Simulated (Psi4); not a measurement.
AsH₃: energy and gradient calculation (part 1 of 3)

AsH₃, computed with r2SCANh/aug-cc-pVTZ-DK, RKS, sfX2C (Psi4 1.11).

The run did not end well. The geometry comes from this level: PBE0-D4/def2-TZVP (4 decimals).

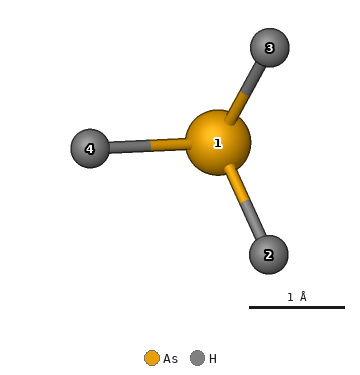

Fig. 1: The input geometry (ball-and-stick view, seen on its broad side; atoms are numbered from 1 in the order of the input).

## Input (ash3.py)
```python
import psi4
from rdkit import Chem

psi4.set_memory(1600000000)
psi4.set_num_threads(1)
psi4.set_output_file('run.log', False)

rd = Chem.SDMolSupplier('ash3.sdf', removeHs=False, sanitize=False)[0]
xyz = rd.GetConformer().GetPositions()
atoms = '\n'.join(f'{a.GetSymbol()} {x:.4f} {y:.4f} {z:.4f}' for a, (x, y, z) in zip(rd.GetAtoms(), xyz))
geom = psi4.geometry('0 1\n' + atoms + '\nsymmetry c1')

psi4.set_options({
    'basis': 'aug-cc-pVTZ-DK',
    'scf_type': 'disk_df',
    'relativistic': 'x2c',
})

E = psi4.gradient("r2scanh")
print('gradient / Eh bohr^-1')
print(E.np.round(6))
```

## File ash3.sdf
```

     RDKit          3D

  4  3  0  0  0  0  0  0  0  0999 V2000
   -0.2158    0.4876   -0.3460 As  0  0  0  0  0  3  0  0  0  0  0  0
    0.3499    0.6303    1.0594 H   0  0  0  0  0  0  0  0  0  0  0  0
   -1.0680   -0.7055    0.0611 H   0  0  0  0  0  0  0  0  0  0  0  0
    0.9339   -0.4125   -0.7745 H   0  0  0  0  0  0  0  0  0  0  0  0
  2  1  1  0
  3  1  1  0
  4  1  1  0
M  END
$$$$
```

Hardware: 1 thread of Intel Xeon @ 2.50GHz (Skylake/Cascade Lake), 16 GiB of memory available, shared host.

Launched with:
```bash
python ash3.py
```

## Log
```
Psi4 1.11 release

Relativistic analytic gradients are not implemented yet, re-routing to finite differences.

   => Loading Basis Set <=

    Name: AUG-CC-PVTZ-DK
    Role: ORBITAL
    Keyword: BASIS

         ---------------------------------------------------------
                                   SCF
                              RKS Reference
                        1 Threads,   1525 MiB Core
         ---------------------------------------------------------

  ==> Geometry <==

    Molecular point group: c1
    Full point group: C1

    Geometry (in Bohr), charge = 0, multiplicity = 1:

       Center              X                  Y                   Z               Mass
    ------------   -----------------  -----------------  -----------------  -----------------
         AS          -0.021178836479     0.047676494333    -0.033829410412    74.921594570000
         H            1.050288782477     0.316433606478     2.622635075918     1.007825032230
         H           -1.630159646313    -2.205589772943     0.734508825940     1.007825032230
         H            2.154303081137    -1.655108824687    -0.842269503669     1.007825032230

  Running in c1 symmetry.

  Rotational constants: A =      3.74164  B =      3.74147  C =      3.49080 [cm^-1]
  Rotational constants: A = 112171.65188  B = 112166.54310  C = 104651.45324 [MHz]
  Nuclear repulsion =   35.144545847234212

  Charge       = 0
  Multiplicity = 1
  Electrons    = 36
  Nalpha       = 18
  Nbeta        = 18

  ==> Algorithm <==

  SCF Algorithm Type is DISK_DF.
  DIIS enabled.
  MOM disabled.
  Fractional occupation disabled.
  Guess Type is SAD.
  Energy threshold   = 1.00e-08
  Density threshold  = 1.00e-08
  Integral threshold = 1.00e-12

  ==> Primary Basis <==

  Basis Set: AUG-CC-PVTZ-DK
    Blend: AUG-CC-PVTZ-DK
    Number of shells: 46
    Number of basis functions: 128
    Number of Cartesian functions: 144
    Spherical Harmonics?: true
    Max angular momentum: 3

  ==> DFT Potential <==

   => LibXC <=

    Version 7.1.2

   => Composite Functional: R2SCANH <=

    R2SCANh Hyb-GGA Exchange-Correlation Functional

    Deriv               =              1
    GGA                 =           TRUE
    Meta                =           TRUE

    Exchange Hybrid     =           TRUE
    MP2 Hybrid          =          FALSE

   => Exchange Functionals <=

    0.9000   Re-regularized SCAN exchange by Furness et al

   => Exact (HF) Exchange <=

    0.1000               HF

   => Correlation Functionals <=

    1.0000   Re-regularized SCAN correlation by Furness et al

   => LibXC Density Thresholds  <==

    XC_HYB_MGGA_XC_R2SCANH:  1.00E-15

   => Molecular Quadrature <=

    Radial Scheme          =       TREUTLER
    Pruning Scheme         =           NONE
    Nuclear Scheme         =       TREUTLER

    Blocking Scheme        =         OCTREE
    BS radius alpha        =              1
    Pruning alpha          =              1
    Radial Points          =             75
    Spherical Points       =            302
    Total Points           =          88712
    Total Blocks           =            702
    Max Points             =            256
    Max Functions          =            128
    Weights Tolerance      =       1.00E-15

   => Loading Basis Set <=

    Name: (AUG-CC-PVTZ-DK AUX)
    Role: JKFIT
    Keyword: DF_BASIS_SCF

   => Loading Basis Set <=

    Name: (AUG-CC-PVTZ-DK AUX)
    Role: DECON
    Keyword: BASIS_RELATIVISTIC

  ==> Integral Setup <==

  ==> DiskDFJK: Density-Fitted J/K Matrices <==

    J tasked:                  Yes
    K tasked:                  Yes
    wK tasked:                  No
    Integrals threads:           1
    Memory [MiB]:              320
    Algorithm:                Core
    Integral Cache:           NONE
    Schwarz Cutoff:          1E-12
    Fitting Condition:       1E-10

   => Auxiliary Basis Set <=

  Basis Set: (AUG-CC-PVTZ-DK AUX)
    Blend: DEF2-UNIVERSAL-JKFIT
    Number of shells: 78
    Number of basis functions: 320
    Number of Cartesian functions: 431
    Spherical Harmonics?: true
    Max angular momentum: 5

  Cached 100.0% of DFT collocation blocks in 0.805 [GiB].

 OEINTS: Using relativistic (X2C) overlap, kinetic, and potential integrals.
         ------------------------------------------------------------
         Spin-Free X2C Integrals at the One-Electron Level (SFX2C-1e)
         ------------------------------------------------------------

  ==> X2C Options <==

    Computational Basis: AUG-CC-PVTZ-DK
    X2C Basis: (AUG-CC-PVTZ-DK AUX)
    The X2C Hamiltonian will be computed in the X2C Basis

    Comparing only 128 out of 202 elements of H_Dirac

    The 1-norm of |H_X2C - H_Dirac| is: 469.782074025300

    WARNING: The X2C and Dirac Hamiltonians have substatially different eigenvalues!
             This is probably caused by the recontraction of the basis set.

  Minimum eigenvalue in the overlap matrix is 1.5672658207E-04.
  Reciprocal condition number of the overlap matrix is 1.9633459244E-05.
    Using symmetric orthogonalization.

  ==> Pre-Iterations <==

  SCF Guess: Superposition of Atomic Densities via on-the-fly atomic UHF (no occupation information).

   -------------------------
    Irrep   Nso     Nmo
   -------------------------
     A        128     128
   -------------------------
    Total     128     128
   -------------------------

  ==> Iterations <==

                           Total Energy        Delta E     RMS |[F,P]|

   @DF-RKS iter SAD: -2259.25407159774795   -2.25925e+03   0.00000e+00
   @DF-RKS iter   1: -2261.28096575528343   -2.02689e+00   1.81559e-02 ADIIS/DIIS
   @DF-RKS iter   2: -2260.39614216352493    8.84824e-01   2.73477e-02 ADIIS/DIIS
   @DF-RKS iter   3: -2262.53275267276740   -2.13661e+00   1.22695e-03 ADIIS/DIIS
   @DF-RKS iter   4: -2262.53964928697678   -6.89661e-03   1.68406e-04 ADIIS/DIIS
   @DF-RKS iter   5: -2262.53993692110816   -2.87634e-04   2.99215e-05 DIIS
   @DF-RKS iter   6: -2262.53994661382012   -9.69271e-06   8.18117e-06 DIIS
   @DF-RKS iter   7: -2262.53994743311387   -8.19294e-07   8.18148e-07 DIIS
   @DF-RKS iter   8: -2262.53994744080819   -7.69433e-09   8.56713e-08 DIIS
   @DF-RKS iter   9: -2262.53994744091915   -1.10958e-10   7.83669e-09 DIIS
  Energy and wave function converged.

  ==> Post-Iterations <==

   Electrons on quadrature grid:
      Ntotal   =   35.9999979678 ; deviation = -2.032e-06

    Orbital Energies [Eh]
    ---------------------

    Doubly Occupied:

       1A   -432.141229     2A    -55.336182     3A    -48.447437
       4A    -48.447431     5A    -48.446312     6A     -7.273969
       7A     -5.110061     8A     -5.110053     9A     -5.105542
      10A     -1.564096    11A     -1.564094    12A     -1.560619
      13A     -1.560611    14A     -1.558453    15A     -0.641002
      16A     -0.358924    17A     -0.358511    18A     -0.274246

    Virtual:

      19A      0.000003    20A      0.008878    21A      0.009253
      22A      0.050277    23A      0.050344    24A      0.062754
      25A      0.076717    26A      0.095426    27A      0.095466
      28A      0.117214    29A      0.117262    30A      0.119124
      31A      0.202674    32A      0.221809    33A      0.221953
      34A      0.254765    35A      0.257133    36A      0.257249
      37A      0.288183    38A      0.288205    39A      0.299933
      40A      0.330442    41A      0.353079    42A      0.353082
      43A      0.426619    44A      0.426755    45A      0.430090
      46A      0.499558    47A      0.499596    48A      0.503931
      49A      0.525588    50A      0.550580    51A      0.610019
      52A      0.610310    53A      0.622999    54A      0.623256
      55A      0.651094    56A      0.666859    57A      0.666903
      58A      0.738929    59A      0.803037    60A      0.814264
      61A      0.814295    62A      0.889079    63A      0.914685
      64A      0.914723    65A      0.955003    66A      0.955249
      67A      0.963444    68A      1.060330    69A      1.060367
      70A      1.078915    71A      1.105270    72A      1.105302
      73A      1.164322    74A      1.164756    75A      1.193042
      76A      1.207819    77A      1.335855    78A      1.335862
      79A      1.337720    80A      1.413091    81A      1.413306
      82A      1.481835    83A      1.486080    84A      1.486182
      85A      1.544673    86A      1.581924    87A      1.581938
      88A      1.592510    89A      1.749710    90A      1.784542
      91A      1.785129    92A      1.795883    93A      1.876628
      94A      1.909588    95A      1.910035    96A      2.024703
      97A      2.168973    98A      2.169408    99A      2.279200
     100A      2.280308   101A      2.890439   102A      3.284792
     103A      3.285698   104A      3.753808   105A      3.758102
     106A      3.758499   107A      3.800985   108A      3.801234
     109A      3.870262   110A      3.891300   111A      3.891463
     112A      3.964596   113A      4.043340   114A      4.106271
     115A      4.186202   116A      4.186457   117A      4.260704
     118A      4.271668   119A      4.272107   120A      4.351064
     121A      4.477634   122A      4.478332   123A      4.489705
     124A      4.523203   125A      4.523757   126A      5.090714
     127A      5.092287   128A      6.299237

    Final Occupation by Irrep:
              A
    DOCC [    18 ]
    NA   [    18 ]
    NB   [    18 ]

  @DF-RKS Final Energy: -2262.53994744091915

   => Energetics <=

    Nuclear Repulsion Energy =             35.1445458472342125
    One-Electron Energy =               -3217.9491618860838571
    Two-Electron Energy =                 997.3351282418894925
    DFT Exchange-Correlation Energy =     -77.0704596439592962
    Empirical Dispersion Energy =           0.0000000000000000
    VV10 Nonlocal Energy =                  0.0000000000000000
    Total Energy =                      -2262.5399474409191498

Computation Completed

Properties will be evaluated at   0.000000,   0.000000,   0.000000 [a0]

Properties computed using the SCF density matrix

 Multipole Moments:

 ------------------------------------------------------------------------------------
     Multipole            Electronic (a.u.)      Nuclear  (a.u.)        Total (a.u.)
 ------------------------------------------------------------------------------------

 L = 1.  Multiply by 2.5417464519 to convert [e a0] to [Debye]
 Dipole X            :         -0.8430367            0.8755306            0.0324939
 Dipole Y            :          1.8940558           -1.9709407           -0.0768849
 Dipole Z            :         -1.3439413            1.3985039            0.0545626
 Magnitude           :                                                    0.0997207

 ------------------------------------------------------------------------------------

	total time  =         17 seconds =       0.28 minutes

    Psi4 run time: 0:00:16.82

    -----------------------------------------------------------------------
                               Psi4 1.11 release

    h
    h
    h

    -----------------------------------------------------------------------

    Memory:     1.5 GiB
    Threads:    1
                ecpint, einsums, f̶o̶r̶t̶e̶, gauxc, gcp, g̶d̶m̶a̶, geometric, g̶p̶u̶_̶d̶f̶c̶c̶,
                i̶n̶t̶e̶g̶r̶a̶t̶o̶r̶x̶x̶, i̶p̶i̶, libefp, m̶d̶i̶, m̶p̶2̶d̶, m̶r̶c̶c̶, ooo,
                o̶p̶e̶n̶f̶e̶r̶m̶i̶o̶n̶p̶s̶i̶4̶, pcmsolver, p̶s̶i̶4̶f̶o̶c̶k̶c̶i̶, p̶s̶i̶x̶a̶s̶,
                p̶y̶e̶i̶n̶s̶u̶m̶s̶, r̶e̶s̶p̶, s̶i̶m̶i̶n̶t̶, s̶n̶s̶m̶p̶2̶,
                v̶2̶r̶d̶m̶_̶c̶a̶s̶s̶c̶f̶

Relativistic analytic gradients are not implemented yet, re-routing to finite differences.

  ==> Geometry <==

    Molecular point group: c1
    Full point group: C1

    Geometry (in Bohr), charge = 0, multiplicity = 1:

       Center              X                  Y                   Z               Mass
    ------------   -----------------  -----------------  -----------------  -----------------
         AS          -0.021004097780     0.047640712886    -0.033804024498    74.921594570000
         H            1.045564421607     0.318211436947     2.621373682609     1.007825032230
         H           -1.632872496176    -2.208357500405     0.736472750498     1.007825032230
         H            2.148750237482    -1.651458939143    -0.844859220758     1.007825032230

  Running in c1 symmetry.

  Rotational constants: A =      3.74726  B =      3.74709  C =      3.49080 [cm^-1]
  Rotational constants: A = 112340.15506  B = 112335.04408  C = 104651.53813 [MHz]
  Nuclear repulsion =   35.161836444294963

  Charge       = 0
  Multiplicity = 1
  Electrons    = 36
  Nalpha       = 18
  Nbeta        = 18

   => Molecular Quadrature <=

    Radial Scheme          =       TREUTLER
    Pruning Scheme         =           NONE
    Nuclear Scheme         =       TREUTLER

    Blocking Scheme        =         OCTREE
    BS radius alpha        =              1
    Pruning alpha          =              1
    Radial Points          =             75
    Spherical Points       =            302
    Total Points           =          88734
    Total Blocks           =            698
    Max Points             =            256
    Max Functions          =            128
    Weights Tolerance      =       1.00E-15

  ==> X2C Options <==

    Computational Basis: AUG-CC-PVTZ-DK
    X2C Basis: (AUG-CC-PVTZ-DK AUX)
    The X2C Hamiltonian will be computed in the X2C Basis

    Comparing only 128 out of 202 elements of H_Dirac

    The 1-norm of |H_X2C - H_Dirac| is: 469.766879418771

    WARNING: The X2C and Dirac Hamiltonians have substatially different eigenvalues!
             This is probably caused by the recontraction of the basis set.

  Minimum eigenvalue in the overlap matrix is 1.5636612147E-04.
  Reciprocal condition number of the overlap matrix is 1.9587160323E-05.
    Using symmetric orthogonalization.

  ==> Iterations <==

                           Total Energy        Delta E     RMS |[F,P]|
```

The Psi4 run behind this (4 atoms in its input) was stopped at its time limit after 2.2 min of wall time on one thread of Intel Xeon Platinum 8259CL (Skylake/Cascade Lake). The machine was shared with other jobs.
